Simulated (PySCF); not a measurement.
# Geometry relaxation, with input and output: CH3FO

The run: geometry relaxation of CH3FO, SMILES C=O.F. Method and program: PBE0-D3(BJ)/def2-TZVPD geometry optimisation, gas phase (PySCF 2.14.0).

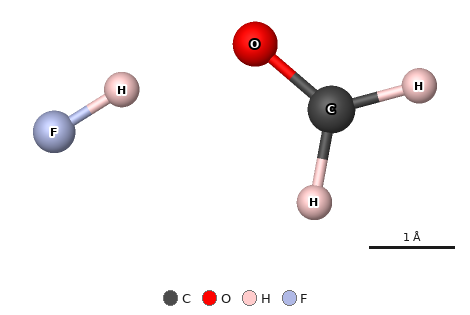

The input geometry (ball-and-stick view, seen at a tilt). Bond lengths as drawn: C–H 1.08 to 1.12 Å, C–O 1.19 Å and F–H 0.94 Å.

### Input file
```
{"job": {"xc": "PBE0", "basis": "def2-TZVPD", "d3": "d3bj", "grid": 3, "kind": "geom", "shake": 0.01}, "charge": 0, "multiplicity": 1, "parts": [{"atoms": "0-3", "charge": 0, "multiplicity": 1}, {"atoms": "4-5", "charge": 0, "multiplicity": 1}]}
C     -0.140074    -0.140576     0.120762
O      0.389070    -0.161310    -0.946074
H     -0.285888    -1.004948     0.745706
H     -0.565637     0.812691     0.513763
F      0.484437     2.102853    -2.221761
H      0.522659     1.228543    -1.865197
```

The first line tells a small driver script what to run in PySCF; the rest is the geometry in Å.

Launch command:
```bash
OMP_NUM_THREADS=1 python <driver script> task.json out
```

### What the program printed
```
step   0  E = -214.82791473  max force = 0.030404
step   1  E = -214.82854281  max force = 0.006608
step   2  E = -214.82800522  max force = 0.014547
step   3  E = -214.82906243  max force = 0.003913
step   4  E = -214.82907976  max force = 0.003657
step   5  E = -214.82916669  max force = 0.003369
step   6  E = -214.82927248  max force = 0.000856
step   7  E = -214.82931464  max force = 0.000411
step   8  E = -214.82938055  max force = 0.000780
step   9  E = -214.82941399  max force = 0.000456
step  10  E = -214.82941851  max force = 0.000147
optimisation converged
```

### Trajectory as extended XYZ (Å, eV, eV/Å), 11 frames, from step=0 to step=10
```
6
Properties=species:S:1:pos:R:3:forces:R:3 step=0 energy=-5845.76532
C    -0.1401   -0.1406    0.1208   -0.8167   1.5635   0.3769
O     0.3891   -0.1613   -0.9461    0.5879  -0.5141  -0.7652
H    -0.2859   -1.0050    0.7457    0.1138  -0.9050   0.3435
H    -0.5656    0.8127    0.5138    0.1546  -0.2266   0.0050
F     0.4844    2.1029   -2.2218    0.0374  -0.1327   0.0005
H     0.5227    1.2285   -1.8652   -0.0770   0.2150   0.0393
6
Properties=species:S:1:pos:R:3:forces:R:3 step=1 energy=-5845.78241
C    -0.2460   -0.1116    0.1120    0.2440  -0.3398   0.0385
O     0.2328   -0.1990   -0.9872   -0.1350   0.1569  -0.0687
H    -0.3246   -1.0088    0.7525   -0.0938   0.0932   0.0198
H    -0.5890    0.8456    0.5276   -0.0936   0.1374   0.0291
F     0.7298    2.0627   -2.2348   -0.1585  -0.0092   0.0609
H     0.4393    1.2585   -1.8377    0.2368  -0.0385  -0.0796
6
Properties=species:S:1:pos:R:3:forces:R:3 step=2 energy=-5845.76778
C    -0.2215   -0.1115    0.1258   -0.7480   0.3521  -0.2752
O     0.1822   -0.1519   -1.0059    0.3164  -0.4526   0.2176
H    -0.3462   -1.0065    0.7596    0.2825  -0.0949  -0.1231
H    -0.6058    0.8353    0.5408    0.2118   0.0747   0.1931
F     0.6656    2.0815   -2.2185    0.0577   0.0696  -0.0586
H     0.5357    1.2200   -1.8617   -0.1204   0.0510   0.0463
6
Properties=species:S:1:pos:R:3:forces:R:3 step=3 energy=-5845.79655
C    -0.2609   -0.1142    0.1161    0.2012   0.0496   0.0506
O     0.2032   -0.1985   -0.9894    0.0016   0.0128  -0.0319
H    -0.3380   -1.0059    0.7601   -0.1151  -0.0092   0.0100
H    -0.5895    0.8518    0.5415   -0.0268  -0.0443  -0.0562
F     0.6602    2.0896   -2.2218    0.0166  -0.0424   0.0168
H     0.5381    1.2281   -1.8624   -0.0775   0.0335   0.0106
6
Properties=species:S:1:pos:R:3:forces:R:3 step=4 energy=-5845.79702
C    -0.2301   -0.1105    0.1179   -0.1881  -0.1767  -0.0739
O     0.2324   -0.2185   -0.9862    0.0614   0.1627  -0.0195
H    -0.3549   -1.0011    0.7572    0.0293   0.0498   0.0755
H    -0.5786    0.8569    0.5193    0.0923   0.0265   0.0001
F     0.6790    2.0823   -2.2235   -0.0635  -0.0209   0.0381
H     0.4923    1.2385   -1.8505    0.0685  -0.0414  -0.0203
6
Properties=species:S:1:pos:R:3:forces:R:3 step=5 energy=-5845.79938
C    -0.2369   -0.1133    0.1072    0.0462   0.1732   0.0468
O     0.2462   -0.1955   -0.9905   -0.0389  -0.1523   0.0402
H    -0.3595   -0.9942    0.7609    0.0135  -0.0517  -0.1098
H    -0.5665    0.8568    0.5162   -0.0316   0.0221   0.0145
F     0.6681    2.0788   -2.2157   -0.0383   0.0637  -0.0222
H     0.4960    1.2286   -1.8512    0.0491  -0.0549   0.0305
6
Properties=species:S:1:pos:R:3:forces:R:3 step=6 energy=-5845.80226
C    -0.2398   -0.1061    0.1084    0.0440   0.0030   0.0248
O     0.2391   -0.2020   -0.9898    0.0148  -0.0112  -0.0133
H    -0.3594   -0.9945    0.7516   -0.0386   0.0079  -0.0040
H    -0.5675    0.8650    0.5191    0.0047  -0.0038  -0.0215
F     0.6478    2.0820   -2.2120   -0.0032   0.0244  -0.0084
H     0.5216    1.2211   -1.8526   -0.0217  -0.0203   0.0224
6
Properties=species:S:1:pos:R:3:forces:R:3 step=7 energy=-5845.80341
C    -0.2324   -0.1051    0.1055   -0.0041  -0.0134   0.0083
O     0.2527   -0.2130   -0.9890    0.0212   0.0173  -0.0121
H    -0.3703   -0.9885    0.7518   -0.0177   0.0079   0.0034
H    -0.5562    0.8713    0.5060    0.0167   0.0031  -0.0125
F     0.6395    2.0816   -2.2094   -0.0151  -0.0035   0.0126
H     0.5193    1.2202   -1.8478   -0.0010  -0.0115   0.0004
6
Properties=species:S:1:pos:R:3:forces:R:3 step=8 energy=-5845.80520
C    -0.2174   -0.0979    0.0956   -0.0401  -0.0207  -0.0090
O     0.2877   -0.2280   -0.9876    0.0143   0.0189  -0.0047
H    -0.3960   -0.9710    0.7459    0.0081   0.0069   0.0052
H    -0.5266    0.8901    0.4778    0.0187   0.0117  -0.0007
F     0.6101    2.0787   -2.1942   -0.0178  -0.0157   0.0178
H     0.5217    1.2089   -1.8416    0.0169  -0.0011  -0.0085
6
Properties=species:S:1:pos:R:3:forces:R:3 step=9 energy=-5845.80611
C    -0.2061   -0.0901    0.0837   -0.0234  -0.0006  -0.0054
O     0.3183   -0.2434   -0.9876    0.0032   0.0089  -0.0016
H    -0.4203   -0.9506    0.7395    0.0123  -0.0012   0.0007
H    -0.4955    0.9103    0.4486    0.0053   0.0065   0.0016
F     0.5751    2.0749   -2.1762   -0.0043  -0.0220   0.0193
H     0.5324    1.1963   -1.8359    0.0070   0.0084  -0.0146
6
Properties=species:S:1:pos:R:3:forces:R:3 step=10 energy=-5845.80624
C    -0.2052   -0.0869    0.0809   -0.0076  -0.0054  -0.0017
O     0.3215   -0.2431   -0.9888   -0.0023  -0.0004  -0.0033
H    -0.4216   -0.9467    0.7371    0.0060   0.0036   0.0031
H    -0.4920    0.9148    0.4444    0.0011   0.0028  -0.0022
F     0.5705    2.0735   -2.1695   -0.0002   0.0017   0.0027
H     0.5338    1.1917   -1.8374    0.0029  -0.0022   0.0014
```

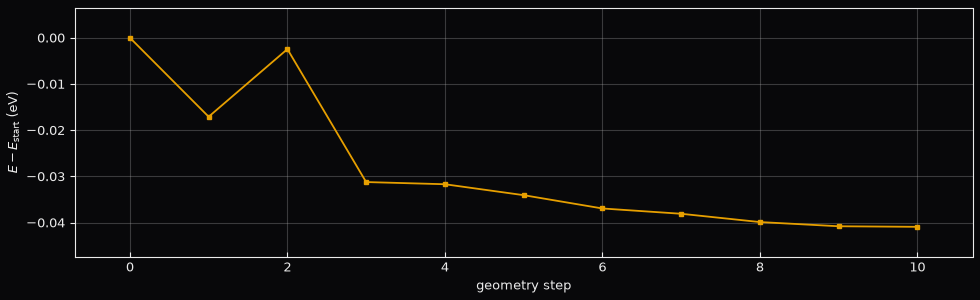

Progress of the relaxation, step by step (steps are counted from 0).

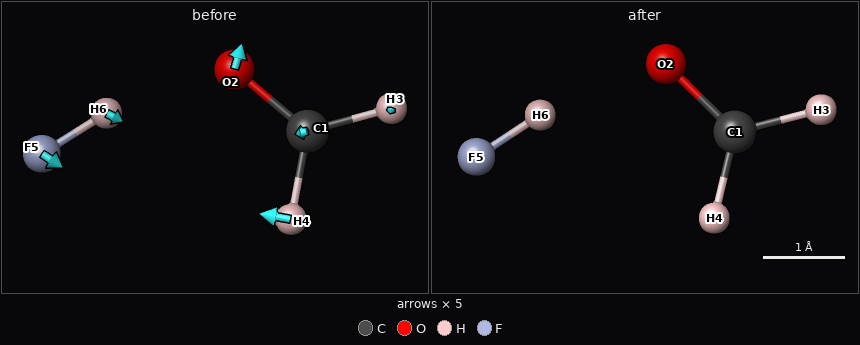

Before (left) and after (right) the relaxation, at one scale (ball-and-stick view, seen on its broad side). The teal arrows give the displacements, magnified 5 times. The largest move after the best rigid fit is that of H4, 0.086 Å. By element the largest moves are H 0.086 Å, O 0.072 Å, F 0.069 Å, C 0.036 Å. Among the contacts that change: C1–H3 1.077 → 1.103 Å, C1–H4 1.115 → 1.104 Å, C1–O2 1.191 → 1.203 Å. Among the angles that change: O2–C1–H3 124.5° → 120.9°. The energy falls by 0.041 eV in 10 geometry steps. Largest force component: 1.6 eV/Å at the start, 0.0076 eV/Å at the end. (Atoms are counted from 1 in the order of the input.)

### Results in brief

| quantity | value |
| --- | --- |
| outcome | converged |
| total energy | −214.829419 hartree |
| dipole moment | 4.36 D |
| point group | Cs |
| hardware | 1 CPU thread, shared host |
| wall time | 61 s |
| peak memory | 0.58 GiB |

Hardware: one thread of Arm Neoverse V1. The machine was shared with other jobs.
